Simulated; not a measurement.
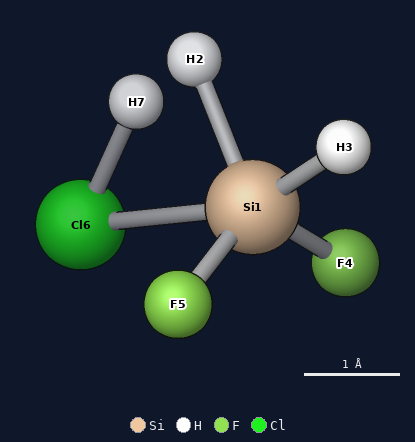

**Figure 1.** The structure as given in the input (ball-and-stick view, seen at a tilt; atoms are numbered from 1 in the order of the input).

## Run report: SiH3ClF2, molecular dynamics (part 1 of 5)

- system: SiH3ClF2
- method: RKS PBE0/def2-SVP

It belongs to a series of runs on one base structure; here: dynamics from the highest image of the converged band. Figures and captions count atoms from 1; the log counts them from 0 in places.

### The program's output
```
Engine: dft, aarch64-unknown-linux-gnu
Functional definition: PBE0
  parameter a = 0.25
  parameter kappa = 0.804
  parameter beta = 0.06672455060314922
  exchange = (1 - a)*pbe_x(kappa = kappa, mu = beta*pi^2/3) + a*exact_x
  correlation = pbe_c(beta = beta)
781 factors; integrals over basis functions are off by at most 3.8e-4 eV
mean field evaluation 1: about -25858.5521 eV, gradient 3.8e1 eV
mean field evaluation 2: about -25855.4951 eV, gradient 5.9e1 eV
mean field evaluation 4: about -25860.8718 eV, gradient 1.0e0 eV
mean field evaluation 8: about -25860.8759 eV, gradient 5.5e-3 eV
mean field -25860.87593952 eV, -950.3696616460 hartree, gradient 9.8e-6 eV, S^2 0.000000; 0 other end points of the search recorded, 0 dependent functions left out
the calculation of the forces begins
reference -25860.87595939 eV, -950.3696623764 hartree; 26, 26 occupied and 53, 53 virtual orbitals, 781 factors
md step     0: t =     0.00 fs  T =   100.0 K  F+E_penalty+E_count = -25860.87593952 eV  E_kin = 0.064630 eV  conserved = -25860.81130952 eV  (24 SCF iters)
these checks for a lower state are left out or cut short: starts, cluster_reference, orbital_swaps, neighbouring_geometries, increment
781 factors; integrals over basis functions are off by at most 3.8e-4 eV
mean field evaluation 16: about -25860.8753 eV, gradient 3.0e-1 eV
mean field -25860.87558238 eV, -950.3696485213 hartree, gradient 1.3e-5 eV, S^2 0.000000; 0 other end points of the search recorded, 0 dependent functions left out
the calculation of the forces begins
reference -25860.87560226 eV, -950.3696492521 hartree; 26, 26 occupied and 53, 53 virtual orbitals, 781 factors
md step     1: t =     0.50 fs  T =    99.4 K  F+E_penalty+E_count = -25860.87558238 eV  E_kin = 0.064274 eV  conserved = -25860.81130857 eV  (22 SCF iters)
[... from here on the SCF iterations and repeated set-up lines of each step are left out, up to the last step ...]
md step     2: t =     1.00 fs  T =    98.1 K  F+E_penalty+E_count = -25860.87472005 eV  E_kin = 0.063414 eV  conserved = -25860.81130592 eV  (22 SCF iters)
md step     3: t =     1.50 fs  T =    96.1 K  F+E_penalty+E_count = -25860.87339548 eV  E_kin = 0.062094 eV  conserved = -25860.81130185 eV  (22 SCF iters)
md step     4: t =     2.00 fs  T =    93.4 K  F+E_penalty+E_count = -25860.87167457 eV  E_kin = 0.060378 eV  conserved = -25860.81129667 eV  (22 SCF iters)
md step     5: t =     2.50 fs  T =    90.3 K  F+E_penalty+E_count = -25860.86964096 eV  E_kin = 0.058350 eV  conserved = -25860.81129076 eV  (22 SCF iters)
md step     6: t =     3.00 fs  T =    86.8 K  F+E_penalty+E_count = -25860.86738955 eV  E_kin = 0.056105 eV  conserved = -25860.81128454 eV  (22 SCF iters)
md step     7: t =     3.50 fs  T =    83.2 K  F+E_penalty+E_count = -25860.86502009 eV  E_kin = 0.053742 eV  conserved = -25860.81127838 eV  (22 SCF iters)
md step     8: t =     4.00 fs  T =    79.5 K  F+E_penalty+E_count = -25860.86263142 eV  E_kin = 0.051359 eV  conserved = -25860.81127262 eV  (22 SCF iters)
md step     9: t =     4.50 fs  T =    75.9 K  F+E_penalty+E_count = -25860.86031668 eV  E_kin = 0.049049 eV  conserved = -25860.81126731 eV  (22 SCF iters)
md step    10: t =     5.00 fs  T =    72.6 K  F+E_penalty+E_count = -25860.85816111 eV  E_kin = 0.046899 eV  conserved = -25860.81126254 eV  (22 SCF iters)
md step    11: t =     5.50 fs  T =    69.6 K  F+E_penalty+E_count = -25860.85624113 eV  E_kin = 0.044983 eV  conserved = -25860.81125824 eV  (21 SCF iters)
md step    12: t =     6.00 fs  T =    67.1 K  F+E_penalty+E_count = -25860.85462562 eV  E_kin = 0.043371 eV  conserved = -25860.81125425 eV  (21 SCF iters)
md step    13: t =     6.50 fs  T =    65.2 K  F+E_penalty+E_count = -25860.85337881 eV  E_kin = 0.042128 eV  conserved = -25860.81125032 eV  (21 SCF iters)
md step    14: t =     7.00 fs  T =    63.9 K  F+E_penalty+E_count = -25860.85256402 eV  E_kin = 0.041318 eV  conserved = -25860.81124620 eV  (21 SCF iters)
md step    15: t =     7.50 fs  T =    63.4 K  F+E_penalty+E_count = -25860.85224769 eV  E_kin = 0.041006 eV  conserved = -25860.81124167 eV  (22 SCF iters)
md step    16: t =     8.00 fs  T =    63.9 K  F+E_penalty+E_count = -25860.85250290 eV  E_kin = 0.041266 eV  conserved = -25860.81123659 eV  (22 SCF iters)
md step    17: t =     8.50 fs  T =    65.3 K  F+E_penalty+E_count = -25860.85341152 eV  E_kin = 0.042181 eV  conserved = -25860.81123091 eV  (22 SCF iters)
md step    18: t =     9.00 fs  T =    67.8 K  F+E_penalty+E_count = -25860.85506501 eV  E_kin = 0.043840 eV  conserved = -25860.81122470 eV  (22 SCF iters)
md step    19: t =     9.50 fs  T =    71.7 K  F+E_penalty+E_count = -25860.85756344 eV  E_kin = 0.046345 eV  conserved = -25860.81121808 eV  (22 SCF iters)
md step    20: t =    10.00 fs  T =    77.1 K  F+E_penalty+E_count = -25860.86101356 eV  E_kin = 0.049802 eV  conserved = -25860.81121122 eV  (22 SCF iters)
md step    21: t =    10.50 fs  T =    84.1 K  F+E_penalty+E_count = -25860.86552648 eV  E_kin = 0.054322 eV  conserved = -25860.81120422 eV  (23 SCF iters)
md step    22: t =    11.00 fs  T =    92.9 K  F+E_penalty+E_count = -25860.87121620 eV  E_kin = 0.060019 eV  conserved = -25860.81119709 eV  (22 SCF iters)
md step    23: t =    11.50 fs  T =   103.7 K  F+E_penalty+E_count = -25860.87819976 eV  E_kin = 0.067010 eV  conserved = -25860.81118966 eV  (23 SCF iters)
md step    24: t =    12.00 fs  T =   116.7 K  F+E_penalty+E_count = -25860.88659992 eV  E_kin = 0.075418 eV  conserved = -25860.81118180 eV  (22 SCF iters)
md step    25: t =    12.50 fs  T =   132.1 K  F+E_penalty+E_count = -25860.89654925 eV  E_kin = 0.085376 eV  conserved = -25860.81117322 eV  (23 SCF iters)
md step    26: t =    13.00 fs  T =   150.1 K  F+E_penalty+E_count = -25860.90819523 eV  E_kin = 0.097031 eV  conserved = -25860.81116387 eV  (23 SCF iters)
md step    27: t =    13.50 fs  T =   171.0 K  F+E_penalty+E_count = -25860.92170290 eV  E_kin = 0.110549 eV  conserved = -25860.81115415 eV  (23 SCF iters)
md step    28: t =    14.00 fs  T =   195.1 K  F+E_penalty+E_count = -25860.93725129 eV  E_kin = 0.126106 eV  conserved = -25860.81114537 eV  (23 SCF iters)
md step    29: t =    14.50 fs  T =   222.6 K  F+E_penalty+E_count = -25860.95501763 eV  E_kin = 0.143878 eV  conserved = -25860.81113992 eV  (23 SCF iters)
md step    30: t =    15.00 fs  T =   253.8 K  F+E_penalty+E_count = -25860.97514427 eV  E_kin = 0.164002 eV  conserved = -25860.81114219 eV  (23 SCF iters)
md step    31: t =    15.50 fs  T =   288.6 K  F+E_penalty+E_count = -25860.99768076 eV  E_kin = 0.186522 eV  conserved = -25860.81115850 eV  (23 SCF iters)
md step    32: t =    16.00 fs  T =   326.9 K  F+E_penalty+E_count = -25861.02249868 eV  E_kin = 0.211302 eV  conserved = -25860.81119715 eV  (23 SCF iters)
md step    33: t =    16.50 fs  T =   368.1 K  F+E_penalty+E_count = -25861.04918163 eV  E_kin = 0.237915 eV  conserved = -25860.81126671 eV  (23 SCF iters)
md step    34: t =    17.00 fs  T =   410.9 K  F+E_penalty+E_count = -25861.07691174 eV  E_kin = 0.265538 eV  conserved = -25860.81137388 eV  (23 SCF iters)
md step    35: t =    17.50 fs  T =   453.2 K  F+E_penalty+E_count = -25861.10439525 eV  E_kin = 0.292878 eV  conserved = -25860.81151729 eV  (24 SCF iters)
md step    36: t =    18.00 fs  T =   492.4 K  F+E_penalty+E_count = -25861.12991061 eV  E_kin = 0.318231 eV  conserved = -25860.81167996 eV  (24 SCF iters)
md step    37: t =    18.50 fs  T =   525.7 K  F+E_penalty+E_count = -25861.15158577 eV  E_kin = 0.339763 eV  conserved = -25860.81182264 eV  (24 SCF iters)
md step    38: t =    19.00 fs  T =   551.0 K  F+E_penalty+E_count = -25861.16798735 eV  E_kin = 0.356101 eV  conserved = -25860.81188590 eV  (24 SCF iters)
md step    39: t =    19.50 fs  T =   568.1 K  F+E_penalty+E_count = -25861.17896915 eV  E_kin = 0.367159 eV  conserved = -25860.81181001 eV  (24 SCF iters)
md step    40: t =    20.00 fs  T =   580.1 K  F+E_penalty+E_count = -25861.18646542 eV  E_kin = 0.374889 eV  conserved = -25860.81157642 eV  (23 SCF iters)
md step    41: t =    20.50 fs  T =   593.2 K  F+E_penalty+E_count = -25861.19464059 eV  E_kin = 0.383392 eV  conserved = -25860.81124886 eV  (25 SCF iters)
md step    42: t =    21.00 fs  T =   615.6 K  F+E_penalty+E_count = -25861.20884555 eV  E_kin = 0.397876 eV  conserved = -25860.81096945 eV  (23 SCF iters)
md step    43: t =    21.50 fs  T =   653.8 K  F+E_penalty+E_count = -25861.23347223 eV  E_kin = 0.422582 eV  conserved = -25860.81089047 eV  (22 SCF iters)
md step    44: t =    22.00 fs  T =   709.7 K  F+E_penalty+E_count = -25861.26974503 eV  E_kin = 0.458673 eV  conserved = -25860.81107231 eV  (23 SCF iters)
md step    45: t =    22.50 fs  T =   779.0 K  F+E_penalty+E_count = -25861.31489080 eV  E_kin = 0.503454 eV  conserved = -25860.81143721 eV  (23 SCF iters)
md step    46: t =    23.00 fs  T =   853.3 K  F+E_penalty+E_count = -25861.36331784 eV  E_kin = 0.551494 eV  conserved = -25860.81182413 eV  (23 SCF iters)
md step    47: t =    23.50 fs  T =   923.6 K  F+E_penalty+E_count = -25861.40902547 eV  E_kin = 0.596935 eV  conserved = -25860.81209076 eV  (23 SCF iters)
md step    48: t =    24.00 fs  T =   983.4 K  F+E_penalty+E_count = -25861.44777550 eV  E_kin = 0.635597 eV  conserved = -25860.81217813 eV  (23 SCF iters)
md step    49: t =    24.50 fs  T =  1030.4 K  F+E_penalty+E_count = -25861.47805460 eV  E_kin = 0.665946 eV  conserved = -25860.81210834 eV  (24 SCF iters)
md step    50: t =    25.00 fs  T =  1065.9 K  F+E_penalty+E_count = -25861.50082082 eV  E_kin = 0.688879 eV  conserved = -25860.81194138 eV  (24 SCF iters)
md step    51: t =    25.50 fs  T =  1093.7 K  F+E_penalty+E_count = -25861.51862099 eV  E_kin = 0.706883 eV  conserved = -25860.81173782 eV  (24 SCF iters)
md step    52: t =    26.00 fs  T =  1118.8 K  F+E_penalty+E_count = -25861.53464888 eV  E_kin = 0.723107 eV  conserved = -25860.81154141 eV  (24 SCF iters)
md step    53: t =    26.50 fs  T =  1146.0 K  F+E_penalty+E_count = -25861.55203046 eV  E_kin = 0.740651 eV  conserved = -25860.81137968 eV  (24 SCF iters)
md step    54: t =    27.00 fs  T =  1179.2 K  F+E_penalty+E_count = -25861.57335835 eV  E_kin = 0.762089 eV  conserved = -25860.81126942 eV  (24 SCF iters)
md step    55: t =    27.50 fs  T =  1221.0 K  F+E_penalty+E_count = -25861.60038754 eV  E_kin = 0.789164 eV  conserved = -25860.81122385 eV  (24 SCF iters)
md step    56: t =    28.00 fs  T =  1272.7 K  F+E_penalty+E_count = -25861.63380139 eV  E_kin = 0.822544 eV  conserved = -25860.81125783 eV  (23 SCF iters)
md step    57: t =    28.50 fs  T =  1333.2 K  F+E_penalty+E_count = -25861.67300956 eV  E_kin = 0.861633 eV  conserved = -25860.81137660 eV  (23 SCF iters)
md step    58: t =    29.00 fs  T =  1399.5 K  F+E_penalty+E_count = -25861.71606090 eV  E_kin = 0.904487 eV  conserved = -25860.81157388 eV  (23 SCF iters)
md step    59: t =    29.50 fs  T =  1466.8 K  F+E_penalty+E_count = -25861.75977946 eV  E_kin = 0.947962 eV  conserved = -25860.81181742 eV  (23 SCF iters)
md step    60: t =    30.00 fs  T =  1529.1 K  F+E_penalty+E_count = -25861.80029821 eV  E_kin = 0.988257 eV  conserved = -25860.81204121 eV  (23 SCF iters)
md step    61: t =    30.50 fs  T =  1581.2 K  F+E_penalty+E_count = -25861.83408794 eV  E_kin = 1.021935 eV  conserved = -25860.81215307 eV  (23 SCF iters)
md step    62: t =    31.00 fs  T =  1620.4 K  F+E_penalty+E_count = -25861.85935887 eV  E_kin = 1.047294 eV  conserved = -25860.81206504 eV  (23 SCF iters)
md step    63: t =    31.50 fs  T =  1648.7 K  F+E_penalty+E_count = -25861.87733928 eV  E_kin = 1.065587 eV  conserved = -25860.81175217 eV  (23 SCF iters)
md step    64: t =    32.00 fs  T =  1673.0 K  F+E_penalty+E_count = -25861.89257009 eV  E_kin = 1.081260 eV  conserved = -25860.81131037 eV  (23 SCF iters)
md step    65: t =    32.50 fs  T =  1702.7 K  F+E_penalty+E_count = -25861.91143000 eV  E_kin = 1.100480 eV  conserved = -25860.81095002 eV  (23 SCF iters)
md step    66: t =    33.00 fs  T =  1745.6 K  F+E_penalty+E_count = -25861.93906091 eV  E_kin = 1.128176 eV  conserved = -25860.81088514 eV  (21 SCF iters)
md step    67: t =    33.50 fs  T =  1802.7 K  F+E_penalty+E_count = -25861.97630002 eV  E_kin = 1.165114 eV  conserved = -25860.81118613 eV  (23 SCF iters)
md step    68: t =    34.00 fs  T =  1867.5 K  F+E_penalty+E_count = -25862.01870018 eV  E_kin = 1.206969 eV  conserved = -25860.81173117 eV  (24 SCF iters)
md step    69: t =    34.50 fs  T =  1928.1 K  F+E_penalty+E_count = -25862.05838385 eV  E_kin = 1.246120 eV  conserved = -25860.81226422 eV  (24 SCF iters)
md step    70: t =    35.00 fs  T =  1972.8 K  F+E_penalty+E_count = -25862.08762596 eV  E_kin = 1.275043 eV  conserved = -25860.81258311 eV  (23 SCF iters)
md step    71: t =    35.50 fs  T =  1994.9 K  F+E_penalty+E_count = -25862.10190910 eV  E_kin = 1.289302 eV  conserved = -25860.81260753 eV  (24 SCF iters)
md step    72: t =    36.00 fs  T =  1994.1 K  F+E_penalty+E_count = -25862.10117502 eV  E_kin = 1.288795 eV  conserved = -25860.81238042 eV  (24 SCF iters)
md step    73: t =    36.50 fs  T =  1976.3 K  F+E_penalty+E_count = -25862.08925276 eV  E_kin = 1.277251 eV  conserved = -25860.81200217 eV  (24 SCF iters)
md step    74: t =    37.00 fs  T =  1950.7 K  F+E_penalty+E_count = -25862.07231729 eV  E_kin = 1.260732 eV  conserved = -25860.81158576 eV  (24 SCF iters)
md step    75: t =    37.50 fs  T =  1927.8 K  F+E_penalty+E_count = -25862.05714216 eV  E_kin = 1.245917 eV  conserved = -25860.81122472 eV  (24 SCF iters)
md step    76: t =    38.00 fs  T =  1916.5 K  F+E_penalty+E_count = -25862.04961162 eV  E_kin = 1.238628 eV  conserved = -25860.81098358 eV  (24 SCF iters)
md step    77: t =    38.50 fs  T =  1922.9 K  F+E_penalty+E_count = -25862.05367591 eV  E_kin = 1.242780 eV  conserved = -25860.81089552 eV  (22 SCF iters)
md step    78: t =    39.00 fs  T =  1949.3 K  F+E_penalty+E_count = -25862.07079846 eV  E_kin = 1.259833 eV  conserved = -25860.81096564 eV  (24 SCF iters)
md step    79: t =    39.50 fs  T =  1993.9 K  F+E_penalty+E_count = -25862.09985559 eV  E_kin = 1.288680 eV  conserved = -25860.81117556 eV  (23 SCF iters)
md step    80: t =    40.00 fs  T =  2051.6 K  F+E_penalty+E_count = -25862.13741247 eV  E_kin = 1.325922 eV  conserved = -25860.81149081 eV  (24 SCF iters)
md step    81: t =    40.50 fs  T =  2114.2 K  F+E_penalty+E_count = -25862.17828378 eV  E_kin = 1.366421 eV  conserved = -25860.81186276 eV  (24 SCF iters)
md step    82: t =    41.00 fs  T =  2172.5 K  F+E_penalty+E_count = -25862.21633338 eV  E_kin = 1.404106 eV  conserved = -25860.81222764 eV  (24 SCF iters)
md step    83: t =    41.50 fs  T =  2217.3 K  F+E_penalty+E_count = -25862.24552265 eV  E_kin = 1.433020 eV  conserved = -25860.81250259 eV  (25 SCF iters)
md step    84: t =    42.00 fs  T =  2241.4 K  F+E_penalty+E_count = -25862.26123460 eV  E_kin = 1.448642 eV  conserved = -25860.81259239 eV  (29 SCF iters)
md step    85: t =    42.50 fs  T =  2242.5 K  F+E_penalty+E_count = -25862.26174518 eV  E_kin = 1.449326 eV  conserved = -25860.81241882 eV  (29 SCF iters)
md step    86: t =    43.00 fs  T =  2224.0 K  F+E_penalty+E_count = -25862.24937366 eV  E_kin = 1.437396 eV  conserved = -25860.81197779 eV  (29 SCF iters)
md step    87: t =    43.50 fs  T =  2195.7 K  F+E_penalty+E_count = -25862.23049030 eV  E_kin = 1.419097 eV  conserved = -25860.81139284 eV  (29 SCF iters)
md step    88: t =    44.00 fs  T =  2170.5 K  F+E_penalty+E_count = -25862.21365319 eV  E_kin = 1.402763 eV  conserved = -25860.81089037 eV  (29 SCF iters)
md step    89: t =    44.50 fs  T =  2159.2 K  F+E_penalty+E_count = -25862.20618501 eV  E_kin = 1.395479 eV  conserved = -25860.81070596 eV  (28 SCF iters)
md step    90: t =    45.00 fs  T =  2166.0 K  F+E_penalty+E_count = -25862.21080501 eV  E_kin = 1.399888 eV  conserved = -25860.81091731 eV  (28 SCF iters)
md step    91: t =    45.50 fs  T =  2186.5 K  F+E_penalty+E_count = -25862.22451069 eV  E_kin = 1.413117 eV  conserved = -25860.81139375 eV  (29 SCF iters)
md step    92: t =    46.00 fs  T =  2210.3 K  F+E_penalty+E_count = -25862.24043789 eV  E_kin = 1.428543 eV  conserved = -25860.81189530 eV  (29 SCF iters)
md step    93: t =    46.50 fs  T =  2226.7 K  F+E_penalty+E_count = -25862.25133370 eV  E_kin = 1.439108 eV  conserved = -25860.81222528 eV  (29 SCF iters)
md step    94: t =    47.00 fs  T =  2228.3 K  F+E_penalty+E_count = -25862.25246290 eV  E_kin = 1.440148 eV  conserved = -25860.81231521 eV  (29 SCF iters)
md step    95: t =    47.50 fs  T =  2213.4 K  F+E_penalty+E_count = -25862.24269935 eV  E_kin = 1.430493 eV  conserved = -25860.81220633 eV  (29 SCF iters)
md step    96: t =    48.00 fs  T =  2184.7 K  F+E_penalty+E_count = -25862.22398271 eV  E_kin = 1.411998 eV  conserved = -25860.81198467 eV  (29 SCF iters)
md step    97: t =    48.50 fs  T =  2148.1 K  F+E_penalty+E_count = -25862.20002963 eV  E_kin = 1.388298 eV  conserved = -25860.81173172 eV  (29 SCF iters)
md step    98: t =    49.00 fs  T =  2109.8 K  F+E_penalty+E_count = -25862.17507557 eV  E_kin = 1.363574 eV  conserved = -25860.81150204 eV  (29 SCF iters)
md step    99: t =    49.50 fs  T =  2075.9 K  F+E_penalty+E_count = -25862.15300625 eV  E_kin = 1.341685 eV  conserved = -25860.81132088 eV  (29 SCF iters)
md step   100: t =    50.00 fs  T =  2051.2 K  F+E_penalty+E_count = -25862.13689469 eV  E_kin = 1.325694 eV  conserved = -25860.81120025 eV  (29 SCF iters)
md step   101: t =    50.50 fs  T =  2038.7 K  F+E_penalty+E_count = -25862.12876922 eV  E_kin = 1.317621 eV  conserved = -25860.81114870 eV  (25 SCF iters)
md step   102: t =    51.00 fs  T =  2039.7 K  F+E_penalty+E_count = -25862.12945006 eV  E_kin = 1.318272 eV  conserved = -25860.81117821 eV  (29 SCF iters)
md step   103: t =    51.50 fs  T =  2053.3 K  F+E_penalty+E_count = -25862.13836311 eV  E_kin = 1.327062 eV  conserved = -25860.81130114 eV  (29 SCF iters)
md step   104: t =    52.00 fs  T =  2076.2 K  F+E_penalty+E_count = -25862.15337741 eV  E_kin = 1.341860 eV  conserved = -25860.81151775 eV  (29 SCF iters)
md step   105: t =    52.50 fs  T =  2102.8 K  F+E_penalty+E_count = -25862.17085172 eV  E_kin = 1.359053 eV  conserved = -25860.81179913 eV  (29 SCF iters)
md step   106: t =    53.00 fs  T =  2126.1 K  F+E_penalty+E_count = -25862.18614601 eV  E_kin = 1.374074 eV  conserved = -25860.81207242 eV  (29 SCF iters)
md step   107: t =    53.50 fs  T =  2139.2 K  F+E_penalty+E_count = -25862.19477958 eV  E_kin = 1.382551 eV  conserved = -25860.81222897 eV  (29 SCF iters)
md step   108: t =    54.00 fs  T =  2138.2 K  F+E_penalty+E_count = -25862.19409041 eV  E_kin = 1.381925 eV  conserved = -25860.81216554 eV  (29 SCF iters)
md step   109: t =    54.50 fs  T =  2124.2 K  F+E_penalty+E_count = -25862.18475285 eV  E_kin = 1.372897 eV  conserved = -25860.81185608 eV  (28 SCF iters)
md step   110: t =    55.00 fs  T =  2103.8 K  F+E_penalty+E_count = -25862.17110541 eV  E_kin = 1.359694 eV  conserved = -25860.81141094 eV  (28 SCF iters)
md step   111: t =    55.50 fs  T =  2086.4 K  F+E_penalty+E_count = -25862.15948413 eV  E_kin = 1.348430 eV  conserved = -25860.81105408 eV  (27 SCF iters)
md step   112: t =    56.00 fs  T =  2079.5 K  F+E_penalty+E_count = -25862.15496520 eV  E_kin = 1.343974 eV  conserved = -25860.81099167 eV  (28 SCF iters)
md step   113: t =    56.50 fs  T =  2084.4 K  F+E_penalty+E_count = -25862.15840588 eV  E_kin = 1.347142 eV  conserved = -25860.81126346 eV  (28 SCF iters)
md step   114: t =    57.00 fs  T =  2095.3 K  F+E_penalty+E_count = -25862.16587540 eV  E_kin = 1.354162 eV  conserved = -25860.81171383 eV  (28 SCF iters)
md step   115: t =    57.50 fs  T =  2102.4 K  F+E_penalty+E_count = -25862.17088774 eV  E_kin = 1.358781 eV  conserved = -25860.81210706 eV  (29 SCF iters)
md step   116: t =    58.00 fs  T =  2097.4 K  F+E_penalty+E_count = -25862.16780329 eV  E_kin = 1.355523 eV  conserved = -25860.81228031 eV  (29 SCF iters)
md step   117: t =    58.50 fs  T =  2076.5 K  F+E_penalty+E_count = -25862.15426073 eV  E_kin = 1.342057 eV  conserved = -25860.81220339 eV  (29 SCF iters)
md step   118: t =    59.00 fs  T =  2042.0 K  F+E_penalty+E_count = -25862.13168505 eV  E_kin = 1.319742 eV  conserved = -25860.81194311 eV  (29 SCF iters)
md step   119: t =    59.50 fs  T =  2000.1 K  F+E_penalty+E_count = -25862.10428985 eV  E_kin = 1.292677 eV  conserved = -25860.81161301 eV  (25 SCF iters)
md step   120: t =    60.00 fs  T =  1959.1 K  F+E_penalty+E_count = -25862.07745329 eV  E_kin = 1.266152 eV  conserved = -25860.81130178 eV  (29 SCF iters)
```

Cost: the PBE0/def2-SVP dynamics run behind this (7 atoms in its input) took 9.5 min of wall time on one thread of Arm Neoverse V1, with a peak memory of 0.17 GiB. The command was `dft run input.yaml --threads 1 --pin off --max-ram 2048MiB --backend cpu --events-out ev --progress --plain --runs-dir out`. The host was shared, so the time is rough. The program was a development build.
